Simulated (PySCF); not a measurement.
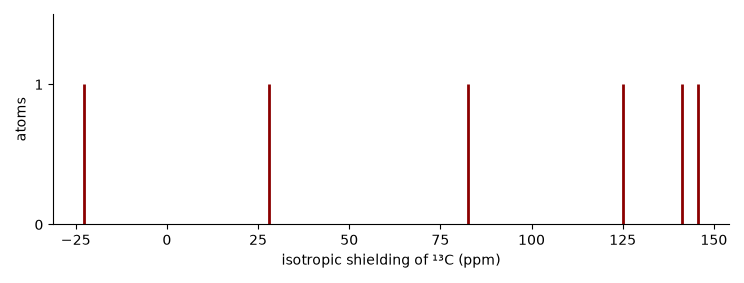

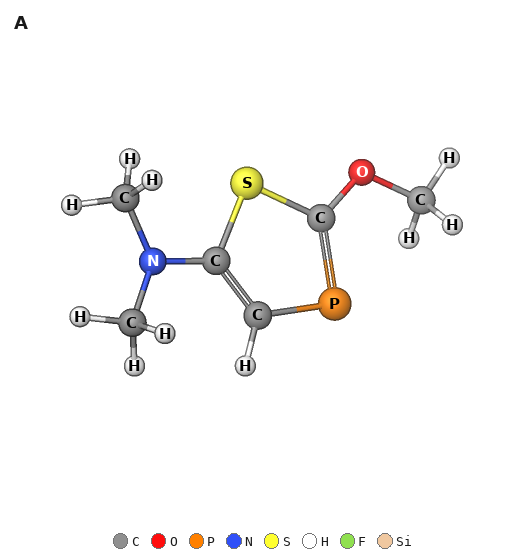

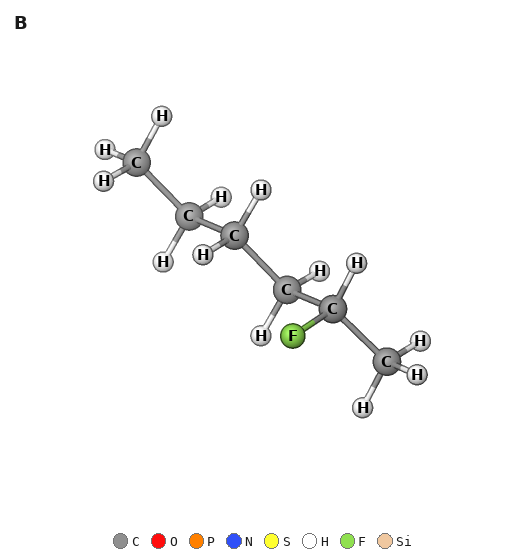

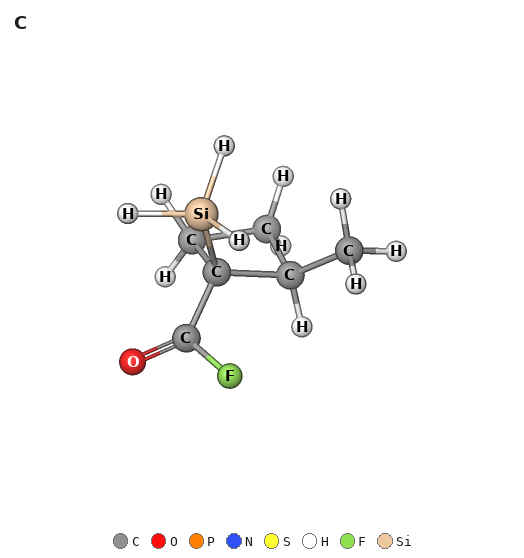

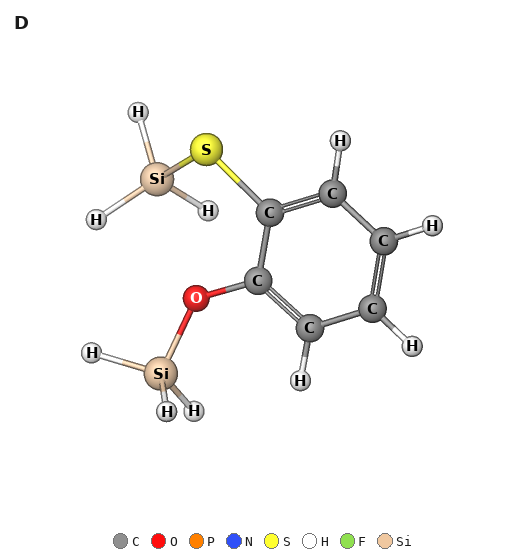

The sticks are computed shieldings of one of the molecules, for one fixed geometry (GFN2-xTB) with near-equal lines merged to their mean. Low shielding means a high chemical shift. Method: GIAO PBE0/pcSseg-1 NMR shielding, non-relativistic, gas phase (PySCF 2.14.0).

### Which molecule gives this pattern?

A, `COc1pcc(N(C)C)s1`. Its 6 C atoms give lines at −22.8, 27.9, 82.5, 125.0, 141.4, 145.6 ppm.

The geometry is semi-empirical. Around P, Si such bond lengths and angles can be off by a tenth of an ångström or more and by several degrees, and values that hang on the shape move with them.

Time and hardware: 4 timed runs behind this (PBE0/pcSseg-1 NMR shielding; inputs of 20 atoms) needed 23 to 53 s of wall time each, on one thread of AMD EPYC 7B13 or Arm Neoverse V2. The hosts were shared, so the times are rough.
